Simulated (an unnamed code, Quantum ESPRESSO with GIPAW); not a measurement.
# ²⁹Si MAS NMR of amorphous Si₁₄H₂O₂₉, calculated

Amorphous hydroxylated silica of composition Si₁₄H₂O₂₉, as a cell of 45 atoms that classical molecular dynamics quenched from the melt and PBE-D3(BJ) relaxed. Before the relaxation alkali ions were replaced by H on the nearest anion. GIPAW shieldings (PBE, Quantum ESPRESSO) of its 14 Si atoms became shifts by a line fitted to 11 measured values of crystals (zero: tetramethylsilane), with a scatter of 1.4 ppm. The spectrum is drawn for fast spinning at 18.8 T, each atom's line broadened by 4 ppm. The legend counts the atoms of each kind, Qⁿ having n bridging oxygens.

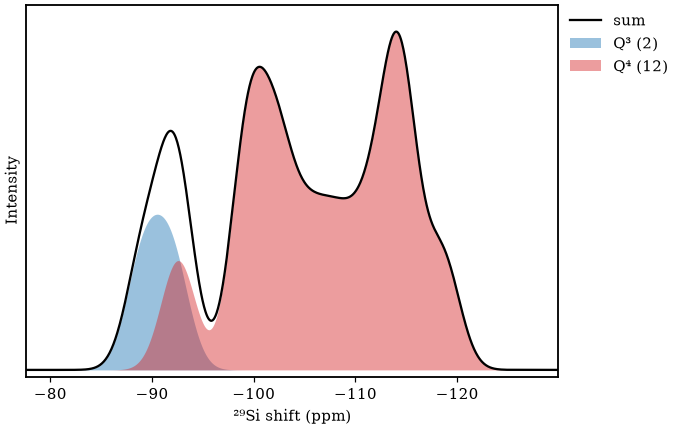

On average the isotropic shift is −90.5 ppm for Q³ and −106.9 ppm for Q⁴. No two atoms of a glass have quite the same surroundings, which spreads their shifts into a band. Its humps here come from there being just 14 atoms. The cell is small and was quenched fast, so it shows how the kinds of atom differ, not how many of each a real glass holds.

Measured cost of this study's runs, whether or not they are used above (Si14H2O29, 45 atoms), on shared hosts:

| program | run | level | k-mesh | cutoff | hardware | wall time |
| --- | --- | --- | --- | --- | --- | --- |
| unnamed code | cell relaxation | PBE-D3(BJ) | 2×2×2 | 420 eV | 4 threads of Arm Neoverse V1 | 5.4 min |
| unnamed code | SCF and fields at the nuclei | PBE | 2×2×2 | 420 eV | 4 threads of Arm Neoverse V1 | 30 s |

Each time is that of one step. Some steps read the files of earlier runs, which need not all be listed here.

[This study's Quantum ESPRESSO runs used a patched development version (8.0dev).]
